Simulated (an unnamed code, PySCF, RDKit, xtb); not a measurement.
**CH2Al2ClF: from the formula to a structure**

Given the formula CH2Al2ClF and nothing else, which arrangement of the atoms is the most stable in the gas at 298.15 K, and what are its properties?

Plan: many cheap relaxations first (GFN2-xTB), then density-functional screening, relaxation at B3LYP/6-31G*, vibrations and a final energy. The numbers are computed, not measured.

4 further runs of the same task are left out: 4 set aside as unsound or not needed.

## Step 1: Possible bonding patterns

A program enumerates the bonding patterns with one Lewis structure each (two rings at most, one unusual centre or charged pair), with their diastereomers. O–O, O–halogen and N–halogen bonds and N–N–N chains are not drawn. That gives 54 candidates.

c032 [CH][AlH][Al]([F])[Cl]; c061 [F][Al]([Al])[CH2]Cl; c075 [F][Al]([Cl])[C][AlH2] (triplet); c077 [CH][Al]([F])[AlH][Cl]; c081 [CH][Al]([Cl])[AlH][F] (triplet); c092 F[C]([Al])([AlH2])Cl; c120 [F][AlH][C@H]([Al])Cl (triplet); c130 F[C@H]([Al])[AlH][Cl]; c131 [F][Al@@H-]1[Al+][C@@H]1Cl; c154 [F][Al]([AlH2])[C]Cl (triplet); c183 [F][AlH][CH-][Al+][Cl]; c204 F[C@H]1[Al+][Al@@H-]1[Cl]; c249 [F][Al]([Cl])[CH-][AlH+]; c279 F[C@H](Cl)[AlH][Al] (triplet); c289 [F][Al]([AlH2])[C]Cl; c293 F[CH2][Al]([Al])[Cl]; c317 [CH][Al]([Cl])[AlH][F]; c331 F[C-]([AlH+])[AlH][Cl]; c346 [F][Al]1[CH2][Al]1[Cl]; c358 [F][Al@H-]1[Al+][C@@H]1Cl; c361 F[C@@H]1[AlH][Al]1[Cl]; c392 F[C]([Al])([AlH2])Cl (triplet); c404 F[C]1(Cl)[AlH][AlH]1; c410 [F][AlH][Al+][CH-]Cl; c441 F[C][AlH][AlH][Cl] (triplet); c442 [F][AlH][AlH][C]Cl (triplet); c507 F[C@@H]1[Al+][Al@@H-]1[Cl]; c508 F[C@]1(Cl)[Al+][AlH2-]1; c516 [F][Al+][CH-][AlH][Cl]; c538 F[CH2][Al]([Al])[Cl] (triplet); c562 F[C@H](Cl)[AlH][Al]; c571 [F][Al@-]1([Cl])[CH2][Al+]1; c603 [F][Al]([Cl])[C][AlH2]; c627 F[CH-][Al+][AlH][Cl]; c634 [F][AlH][C][AlH][Cl]; c638 [F][Al]([Cl])[CH2][Al]; c646 F[C-]([AlH2])[Al+][Cl]; c656 [CH][AlH][Al]([F])[Cl] (triplet); c664 F[C-](Cl)[Al+][AlH2]; c666 F[C][Al]([AlH2])[Cl]; and 14 more.

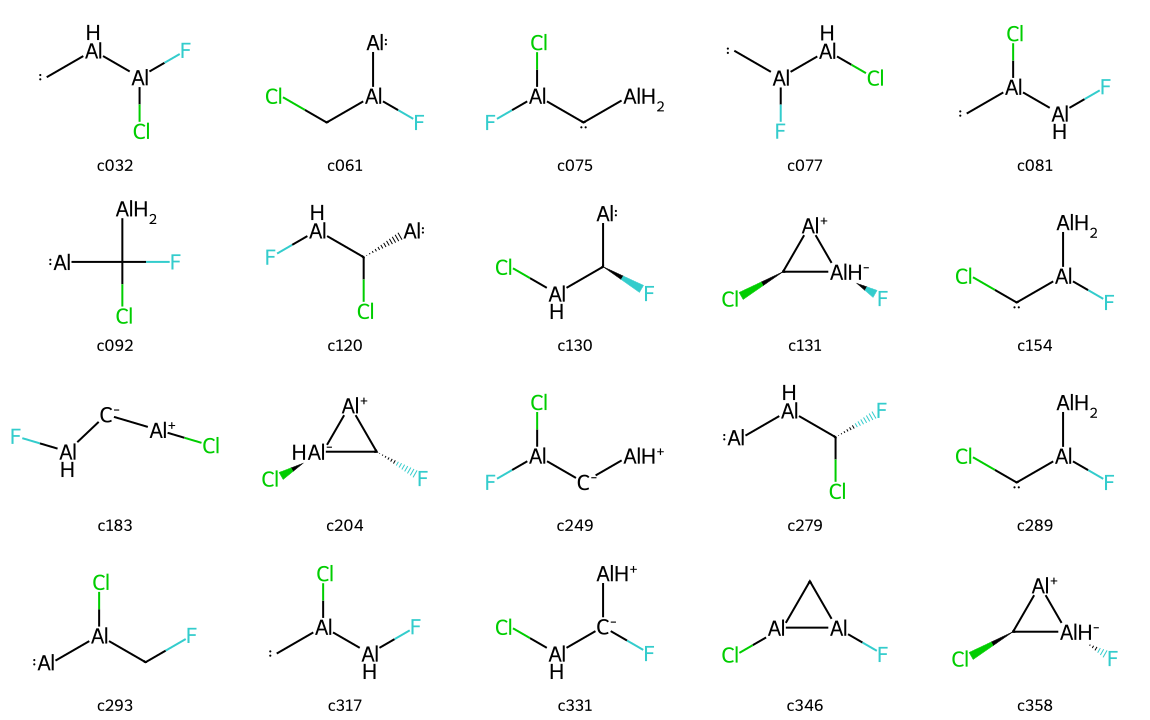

Structural formulas of the candidates (the first 20).

Candidates are built by distance geometry, with a force field where one applies, in up to four conformers (letters a to d). 16 starts with atoms placed at random are added, to find patterns that the rules miss.

## Step 2: Cheap relaxation of all starts

All 106 starts are relaxed the same way. One of them, c819a (enumerated, embedded by distance geometry and UFF), in full:

start.xyz reads:

```xyz
7
c819a
C     -0.580033     3.629188    -0.411015
Al     1.488112     0.463640     0.522099
Al     0.972729     2.934268     0.609002
Cl    -2.060619     2.785976     0.021215
F      0.526604    -0.652766    -0.494071
H      2.696871    -0.076736     1.359520
H      1.827059     3.916667     1.514652
```

On the command line:

```sh
xtb start.xyz --gfn 2 --opt
```

The program printed (excerpt; [...] marks lines left out):

```text
* xtb version 6.7.1
[...]
          :  # basis functions                  40          :
[...]
          :  # electrons                        26          :
[...]
          :  Hamiltonian                  GFN2-xTB          :
[...]
          :  net charge                          0          :
          :  unpaired electrons                  0          :
[...]
   *** convergence criteria satisfied after 26 iterations ***
[...]
   *** GEOMETRY OPTIMIZATION CONVERGED AFTER 40 ITERATIONS ***
[...]
   *** convergence criteria satisfied after 3 iterations ***
[...]
         ::                     SUMMARY                     ::
         :::::::::::::::::::::::::::::::::::::::::::::::::::::
         :: total energy             -14.600521341593 Eh    ::
         :: gradient norm              0.000107951502 Eh/a0 ::
         :: HOMO-LUMO gap              1.653746646600 eV    ::
         ::.................................................::
         :: SCC energy               -14.662461197565 Eh    ::
         :: -> isotropic ES            0.056549507962 Eh    ::
         :: -> anisotropic ES          0.005132454888 Eh    ::
         :: -> anisotropic XC         -0.010827964398 Eh    ::
         :: -> dispersion             -0.005009464907 Eh    ::
         :: repulsion energy           0.061939855972 Eh    ::
         :: add. restraining           0.000000000000 Eh    ::
         :: total charge              -0.000000000000 e     ::
         :::::::::::::::::::::::::::::::::::::::::::::::::::::
[...]
        13        2.0000           -0.3734069             -10.1609 (HOMO)
        14                         -0.3126328              -8.5072 (LUMO)
[...]
          | TOTAL ENERGY              -14.600521341593 Eh   |
          | GRADIENT NORM               0.000107951502 Eh/α |
          | HOMO-LUMO GAP               1.653746646600 eV   |
           -------------------------------------------------
[...]
```

## Step 3: Distinct minima at GFN2-xTB

106 of the 106 relaxations converged; 33 ended on a minimum already found. 73 distinct structures remain, the lowest 22 here:

```
label             start                 SMILES after     spin  energy (kcal/mol)           note
 c338  random and drawn       [F][Al]1[CH2][Al]1[Cl]  singlet                0.0               
c317b  drawn and random     [F][AlH]1[CH][Al]1[Cl] ‡  singlet                5.2  bonds changed
 c765            random   [F][Al]12[CH][AlH]1[Cl]2 ‡  singlet                6.6               
c130b             drawn     [F][Al]1[CH][AlH]1[Cl] ‡  singlet                7.2  bonds changed
c627a             drawn     [F][Al]1[CH][AlH]1[Cl] ‡  singlet                9.6  bonds changed
c516b             drawn     [F][Al]1[CH][AlH]1[Cl] ‡  singlet                9.8  bonds changed
c638a             drawn  [F][Al@-]1([Cl])[CH2][Al+]1  singlet               12.1  bonds changed
c507a             drawn     [F][Al]1[CH][AlH]1[Cl] ‡  singlet               12.7  bonds changed
 c687            random  [F][Al@-]1([Cl])[CH+][AlH]1  singlet               15.4               
c869a             drawn  [F][Al@-]1([Cl])[CH+][AlH]1  singlet               15.6               
c249a             drawn  [F][Al@-]1([Cl])[CH+][AlH]1  singlet               15.6  bonds changed
c638b             drawn  [F][Al@-]1([Cl])[CH2][Al+]1  singlet               17.6  bonds changed
c880a             drawn     [CH2-][Al+][Al]([F])[Cl]  singlet               28.3               
 c181            random     [CH2][Al]([F])[Al][Cl] ‡  singlet               29.7               
c777a             drawn       [F][Al]1[CH2][Al]1[Cl]  triplet               40.9  bonds changed
c777b             drawn       [F][Al]1[CH2][Al]1[Cl]  triplet               41.3  bonds changed
c358a  drawn and random   [F][AlH]1[CH]2[Cl][Al]21 ‡  singlet               43.9  bonds changed
c820b             drawn     [F][Al]1[CH][AlH]1[Cl] ‡  triplet               44.0  bonds changed
c694b             drawn   [F][AlH]1[CH]2[Al][Cl]21 ‡  singlet               46.9  bonds changed
c131a  drawn and random   [F][AlH]1[CH]2[Cl][Al]21 ‡  singlet               46.9  bonds changed
c819a  drawn and random     [F][AlH]1[C][AlH][Cl]1 ‡  singlet               48.1  bonds changed
c789a             drawn       [F][Al]1[AlH][C@@H]1Cl  singlet               49.1
```

‡ marks the bonded skeleton alone, with all bonds drawn single: no Lewis structure was assigned that passes a check against the bond lengths.

GFN2-xTB has no spin polarisation, so it can't rank spin states and is rough for open shells.

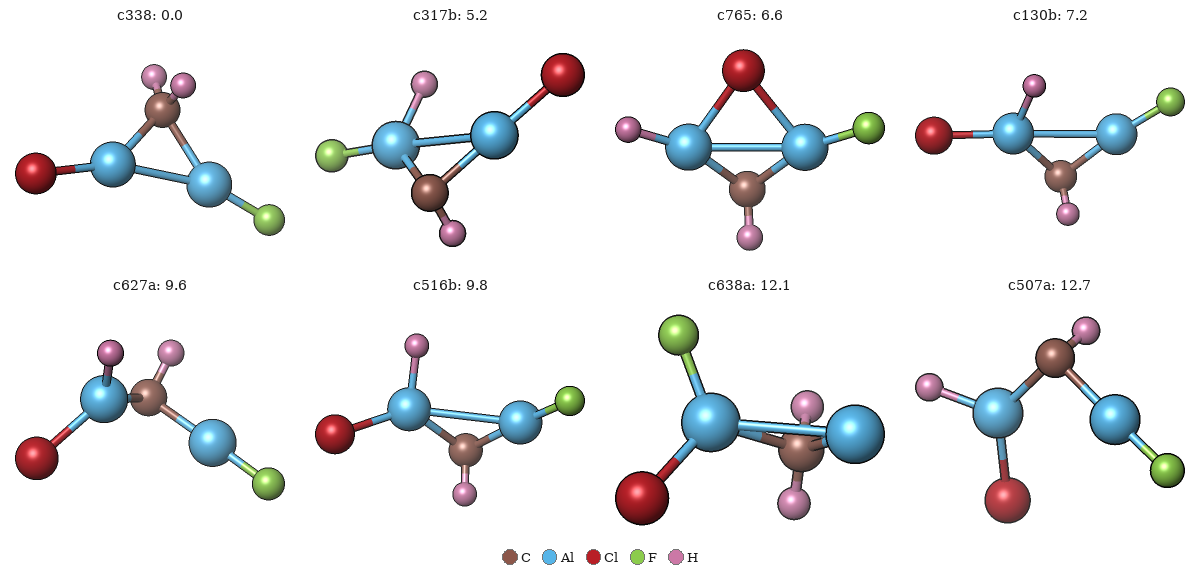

The 8 lowest minima that did not fall apart, with their GFN2-xTB energies in kcal/mol.

## Step 4: Second filter: single points

A choice of the minima (the low ones first, few conformers of a pattern, up to a cap) and the lowest that fell apart get a single point at r2SCAN-D4/def2-SVP on the tight-binding geometry, and one at HF/STO-3G for comparison. The lowest singlets are also tried as triplets at the same geometry (label ending in t). Within 30 kcal/mol but not screened, among others: c516b, c249a. The first, c338:

input.yaml reads:

```yaml
crystal:
  periodic: [false, false, false]
  atoms:
    - {symbol: C, position_ang: [-0.417123, 1.036030, -0.622249]}
    - {symbol: Al, position_ang: [-0.779295, -0.374946, 0.813675]}
    - {symbol: Al, position_ang: [1.421662, 0.258210, -0.145621]}
    - {symbol: Cl, position_ang: [-2.234587, -1.308970, 1.895075]}
    - {symbol: F, position_ang: [3.064836, 0.260698, -0.441676]}
    - {symbol: H, position_ang: [-0.388327, 1.941157, 0.031557]}
    - {symbol: H, position_ang: [-0.939036, 1.379792, -1.528801]}
basis:
  gaussian: {orbitals: def2-SVP}
hamiltonian: {xc: {name: r2SCAN}, dispersion: d4}
scf: {lower_state_search: off}
```

On the command line:

```sh
dft run input.yaml --threads 1 --pin off --max-ram 2610MiB --events-out events.jsonl --progress --plain --runs-dir runs
```

The program printed (excerpt; [...] marks lines left out):

```text
Warning: RAYON_NUM_THREADS=1 ignored (pool sized by the plan → 1); use --threads N
Functional definition: r2SCAN
  name "r2SCAN"
[...]
1003 factors; their error is unknown
[...]
mean field -29490.43215445 eV, -1083.7533923434 hartree, gradient 5.3e-6 eV, S^2 0.000000; 0 other end points of the search recorded, 0 dependent functions left out
reference -29490.43216774 eV, -1083.7533928316 hartree; 30, 30 occupied and 62, 62 virtual orbitals, 1003 factors
Total energy: -29490.46832647 eV, -1083.7547216405 hartree
Checks for a lower state left out: stability, starts, cluster_reference, orbital_swaps, neighbouring_geometries, increment
```

It took 4.2 s on 1 thread of Intel Xeon at 2.50GHz (Skylake/Cascade Lake), shared host.

Relative energies in kcal/mol, each column from its lowest structure that stays in one piece:

```
 label                         SMILES     spin  GFN2-xTB  HF/STO-3G  r2SCAN-D4/def2-SVP
 c638a    [F][Al@-]1([Cl])[CH2][Al+]1  singlet      12.1        0.2                 0.0
 c638b    [F][Al@-]1([Cl])[CH2][Al+]1  singlet      17.6        0.0                 3.4
  c338         [F][Al]1[CH2][Al]1[Cl]  singlet       0.0       54.6                12.1
  c765     [F][Al]12[CH][AlH]1[Cl]2 ‡  singlet       6.6       36.7                14.1
  c687    [F][Al@-]1([Cl])[CH+][AlH]1  singlet      15.4       52.2                25.9
 c869a    [F][Al@-]1([Cl])[CH+][AlH]1  singlet      15.6       50.1                26.0
 c777a         [F][Al]1[CH2][Al]1[Cl]  triplet      40.9       38.5                32.6
c638at    [F][Al@-]1([Cl])[CH2][Al+]1  triplet         –          –                32.9
 c507a       [F][Al]1[CH][AlH]1[Cl] ‡  singlet      12.7       54.8                34.9
 c317b       [F][AlH]1[CH][Al]1[Cl] ‡  singlet       5.2       66.9                35.1
 c627a       [F][Al]1[CH][AlH]1[Cl] ‡  singlet       9.6       53.6                35.2
 c777b         [F][Al]1[CH2][Al]1[Cl]  triplet      41.3       44.4                36.2
 c130b       [F][Al]1[CH][AlH]1[Cl] ‡  singlet       7.2       63.8                36.5
 c880a       [CH2-][Al+][Al]([F])[Cl]  singlet      28.3       97.6                48.1
 c820b       [F][Al]1[CH][AlH]1[Cl] ‡  triplet      44.0       55.3                49.8
  c181       [CH2][Al]([F])[Al][Cl] ‡  singlet      29.7       85.0                57.2
  c412  [F][Al]1[C][Al]1[Cl].[H][H] ‡  singlet      64.4      158.4                81.7
```

‡ marks the bonded skeleton alone, with all bonds drawn single: no Lewis structure was assigned that passes a check against the bond lengths.

Measured from c638a, GFN2-xTB misplaces c317b by 42 kcal/mol against r2SCAN-D4/def2-SVP, so minima dropped on its energies alone could hide the lowest isomer.

## Step 5: Relaxing the best candidates

4 candidates are relaxed at B3LYP/6-31G* (chosen among the lowest in one piece). The first, c638a:

input.yaml reads:

```yaml
crystal:
  periodic: [false, false, false]
  atoms:
    - {symbol: C, position_ang: [-0.056722, 3.366384, -0.708086]}
    - {symbol: Al, position_ang: [-0.899662, 2.692711, -2.417662]}
    - {symbol: Al, position_ang: [0.630836, 1.520826, -0.595416]}
    - {symbol: Cl, position_ang: [-0.078606, 2.892159, -4.274022]}
    - {symbol: F, position_ang: [-2.493354, 2.212895, -2.399144]}
    - {symbol: H, position_ang: [-0.859999, 3.682677, -0.022787]}
    - {symbol: H, position_ang: [0.571072, 4.249851, -0.897472]}
basis:
  gaussian:
    orbitals: 6-31G_st_-spherical.json
relax:
  f_tol: 0.003
scf:
  lower_state_search: "off"
hamiltonian:
  xc: {name: B3LYP}
```

The basis set 6-31G* is read from a file made from the Basis Set Exchange's data (not shown).

On the command line:

```sh
dft run input.yaml --threads 1 --pin off --max-ram 2610MiB --events-out events.jsonl --progress --plain --runs-dir runs
```

The program printed (excerpt; [...] marks lines left out):

```text
Warning: RAYON_NUM_THREADS=1 ignored (pool sized by the plan → 1); use --threads N
[...]
Functional definition: B3LYP
  name "B3LYP"
[...]
894 factors; integrals over basis functions are off by at most 4.0e-4 eV
[...]
mean field -29505.94648387 eV, -1084.3235334333 hartree, gradient 6.1e-6 eV, S^2 0.000000; 0 other end points of the search recorded, 0 dependent functions left out
[...]
Atom 3 at    -0.110527     3.025043    -4.366836 Å, force    -0.000163    -0.000214     0.001086 eV/Å
Atom 4 at    -2.624604     2.323079    -2.509258 Å, force    -0.001329    -0.000519    -0.000239 eV/Å
Atom 5 at    -0.836892     3.511162    -0.074937 Å, force    -0.000426    -0.000350     0.000188 eV/Å
Atom 6 at     0.601383     4.008418    -1.012055 Å, force    -0.000171    -0.000746    -0.000781 eV/Å
Dipole moment:     0.187559     0.190623     0.531640 e Å
Checks for a lower state left out: stability, starts, cluster_reference, orbital_swaps, neighbouring_geometries, increment
```

It took 78 s on 1 thread of Intel Xeon at 2.50GHz (Skylake/Cascade Lake), shared host.

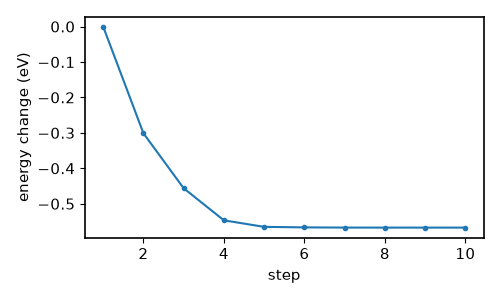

Energy along the run, all evaluated steps.

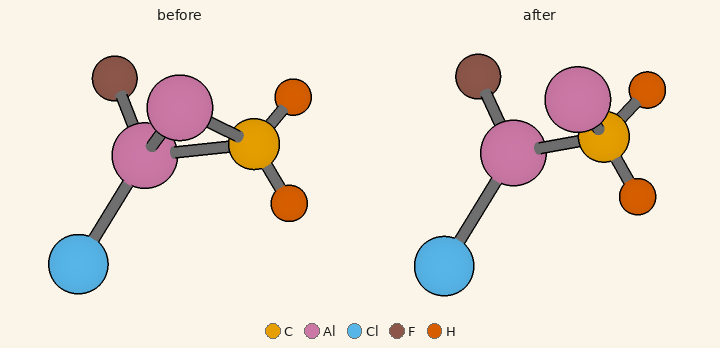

Before and after, at one scale.

After the run. Bond lengths: C1–Al2 1.918 Å, C1–Al3 2.011 Å, Al2–Cl4 2.118 Å, Al2–F5 1.659 Å, C1–H6 1.103 Å, C1–H7 1.103 Å. Angles: C1–Al2–Cl4 121.9°, C1–Al2–F5 122.3°, Cl4–Al2–F5 115.5°, Al2–C1–Al3 119.1°, Al2–C1–H6 108.5°, Al2–C1–H7 108.0°, Al3–C1–H6 106.8°, Al3–C1–H7 105.8°, H6–C1–H7 108.2°.

## Step 6: Ranking at B3LYP/6-31G*

```
label     spin  r2SCAN-D4/def2-SVP (kcal/mol)  B3LYP/6-31G*, relaxed (kcal/mol)     time                                    note
c638b  singlet                            3.4                               0.0  3.1 min                   same minimum as c638a
c638a  singlet                            0.0                               0.0     78 s    rearranged to [F][Al]([Cl])[CH2][Al]
 c765  singlet                           14.1                              22.1     77 s  rearranged to [F][Al]1[CH][AlH][Cl]1 ‡
 c338  singlet                           12.1                              23.8     67 s
```

‡ marks the bonded skeleton alone, with all bonds drawn single: no Lewis structure was assigned that passes a check against the bond lengths.

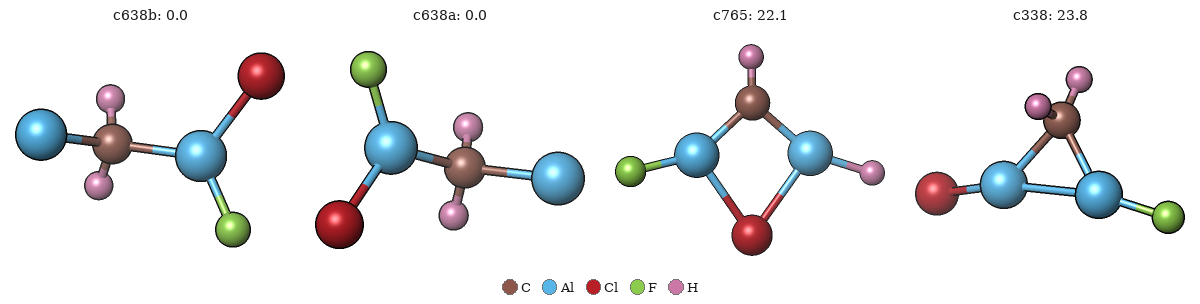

The relaxed structures, with energies at B3LYP/6-31G* in kcal/mol.

## Step 7: Harmonic analysis of the finalists

The lowest few in one piece go on as finalists. Harmonic vibrations at B3LYP/6-31G* test each finalist and give the zero-point energy and the thermal terms. The first, c638a:

input.yaml reads:

```yaml
crystal:
  periodic: [false, false, false]
  atoms:
    - {symbol: C, position_ang: [-0.113466, 3.185655, -0.841264]}
    - {symbol: Al, position_ang: [-1.060281, 2.875142, -2.480141]}
    - {symbol: Al, position_ang: [0.957952, 1.689003, -0.030098]}
    - {symbol: Cl, position_ang: [-0.110527, 3.025043, -4.366836]}
    - {symbol: F, position_ang: [-2.624604, 2.323079, -2.509258]}
    - {symbol: H, position_ang: [-0.836892, 3.511162, -0.074937]}
    - {symbol: H, position_ang: [0.601383, 4.008418, -1.012055]}
basis:
  gaussian: {orbitals: 6-31G_st_-spherical.json}
hamiltonian: {xc: {name: B3LYP}}
scf: {lower_state_search: "off"}
phonons: {}
```

The basis set 6-31G* is read from a file made from the Basis Set Exchange's data (not shown).

On the command line:

```sh
dft run input.yaml --threads 1 --pin off --max-ram 2610MiB --events-out events.jsonl --progress --plain --runs-dir runs
```

The program printed (excerpt; [...] marks lines left out):

```text
Warning: RAYON_NUM_THREADS=1 ignored (pool sized by the plan → 1); use --threads N
[... 2 set-up lines as earlier in the session ...]
[...]
894 factors; integrals over basis functions are off by at most 4.2e-4 eV
[...]
mean field -29506.51379161 eV, -1084.3443816084 hartree, gradient 7.2e-6 eV, S^2 0.000000; 0 other end points of the search recorded, 0 dependent functions left out
[...]
Atom 5 at    -0.836892     3.511162    -0.074937 Å, force    -0.000436    -0.000324     0.000210 eV/Å
Atom 6 at     0.601383     4.008418    -1.012055 Å, force    -0.000194    -0.000778    -0.000825 eV/Å
Dipole moment:     0.187559     0.190625     0.531643 e Å
Vibrations: 32.86 91.94 168.67 211.26 253.49 436.70 471.60 542.67 697.18 813.99 830.75 892.75 1379.92 2994.56 3059.08 cm⁻¹, zero-point energy 0.798298 eV
Checks for a lower state left out: stability, starts, cluster_reference, orbital_swaps, neighbouring_geometries, increment
```

Wall time 4.2 min (1 thread of Intel Xeon at 2.50GHz (Skylake/Cascade Lake), shared host).

## Step 8: Thermal terms of the finalists

At 298.15 K and 1 atm, ideal gas, rigid rotor and harmonic oscillator:

```
label                    SMILES     spin  point group  lowest mode (cm⁻¹)  zero-point (kcal/mol)  G − E (kcal/mol)
c638a    [F][Al]([Cl])[CH2][Al]  singlet           C1                  33                   18.4              -3.0
 c765  [F][Al]1[CH][AlH][Cl]1 ‡  singlet           Cs                  85                   16.5              -3.5
 c338    [F][Al]1[CH2][Al]1[Cl]  singlet           C1                  58                   18.1              -3.1
```

Chiral structures get −RT ln 2 for their mirror image.

‡ marks the bonded skeleton alone, with all bonds drawn single: no Lewis structure was assigned that passes a check against the bond lengths.

## Step 9: Energies at the top level

Single points at CCSD(T)/def2-SVP + MP2/def2-TZVPP - MP2/def2-SVP on the refined geometries decide the order.

c638a, CCSD(T)/def2-SVP:

input.yaml reads:

```yaml
crystal:
  periodic: [false, false, false]
  atoms:
    - symbol: C
      position_ang: [-0.113466, 3.185655, -0.841264]
    - symbol: Al
      position_ang: [-1.060281, 2.875142, -2.480141]
    - symbol: Al
      position_ang: [0.957952, 1.689003, -0.030098]
    - symbol: Cl
      position_ang: [-0.110527, 3.025043, -4.366836]
    - symbol: F
      position_ang: [-2.624604, 2.323079, -2.509258]
    - symbol: H
      position_ang: [-0.836892, 3.511162, -0.074937]
    - symbol: H
      position_ang: [0.601383, 4.008418, -1.012055]
basis:
  gaussian:
    orbitals: def2-SVP
correlation:
  method: ccsd_t
  frozen_orbitals: {F: 1, H: 0, Al: 5, Cl: 5, C: 1}
```

On the command line:

```sh
dft run input.yaml --threads 1 --pin off --max-ram 2610MiB --events-out events.jsonl --progress --plain --runs-dir runs
```

The program printed (excerpt; [...] marks lines left out):

```text
Warning: RAYON_NUM_THREADS=1 ignored (pool sized by the plan → 1); use --threads N
Functional definition: HF
  name "HF"
[...]
854 factors; integrals over basis functions are off by at most 7.9e-4 eV
[...]
mean field -29430.29241227 eV, -1081.5432975824 hartree, gradient 1.1e-6 eV, S^2 0.000000; 0 other end points of the search recorded, 0 dependent functions left out; unrestricted orbitals would lower it
17 core orbitals not correlated: weight in the atoms' cores, before any rotation towards them, 1.000 or more for the frozen orbitals, at most 0.000 for the correlated occupied ones
reference -29430.29241227 eV, -1081.5432975824 hartree; 13, 13 occupied and 62, 62 virtual orbitals, 854 factors
second order -15.21087642 eV of doubles, -0.00000000 eV of singles
cycle   1  -15.82386940 eV  change   -6.1e-1 eV  update   1.0e-1
[...]
cycle   9  -16.31977607 eV  change   -2.2e-5 eV  update   3.2e-5
perturbative correction -0.37774415 eV, -0.0138818416 hartree
Total energy: -29446.98993249 eV, -1082.1569201325 hartree
```

It took 13 s on 1 thread of Intel Xeon at 2.50GHz (Skylake/Cascade Lake), shared host.

(Continued in part 2 of 2.)
